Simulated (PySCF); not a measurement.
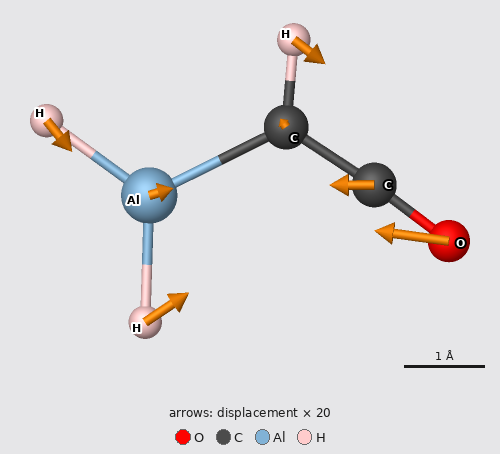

A relaxation of C2H3AlO. The starting structure is drawn; orange arrows show the displacements, 20 times their true length. The two geometries are superimposed by the best rigid fit.

A ball-and-stick model, seen face on.



Theory: RKS PBE0-D4/def2-TZVP, density fitting (PySCF 2.14.0). 

**What happened in the run?**

The largest move after the best rigid fit is that of the O atom, 0.048 Å. By element the largest moves are O 0.048 Å, H 0.034 Å, C 0.029 Å, Al 0.016 Å. Some distances before and after: C–O 1.174 → 1.155 Å, C–H 1.102 → 1.084 Å, C–C 1.326 → 1.309 Å, Al–C 1.930 → 1.913 Å. Over 4 geometry steps the energy falls by 0.96 kcal/mol.

Time and hardware: the PBE0-D4/def2-TZVP run behind this (7 atoms in its input) took 62 s of wall time on 2 threads of Arm Neoverse V1. The host was shared, so the time is rough.
